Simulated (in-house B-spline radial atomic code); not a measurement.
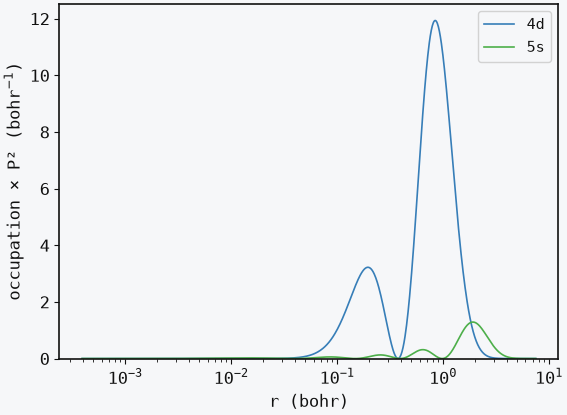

System: the antimony ion Sb³⁺, configuration [Kr] 4d10 5s2. Computed with an in-house B-spline radial code: non-relativistic Hartree-Fock, spin-polarised, average of configuration, point nucleus, basis-set limit.

The plot shows the radial probability densities P² of 4d and 5s, each times its occupation.

> Describe it and give its main numbers.

4d: outer maximum at 0.843 bohr, ⟨r⟩ = 1.01 bohr, 1 node, eigenvalue −75.1 eV; 5s: outer maximum at 1.91 bohr, ⟨r⟩ = 2.14 bohr, 4 nodes, eigenvalue −40.4 eV.

Run time: a run of the calculation behind this needed 0.17 s of wall time on one thread (processor not recorded).
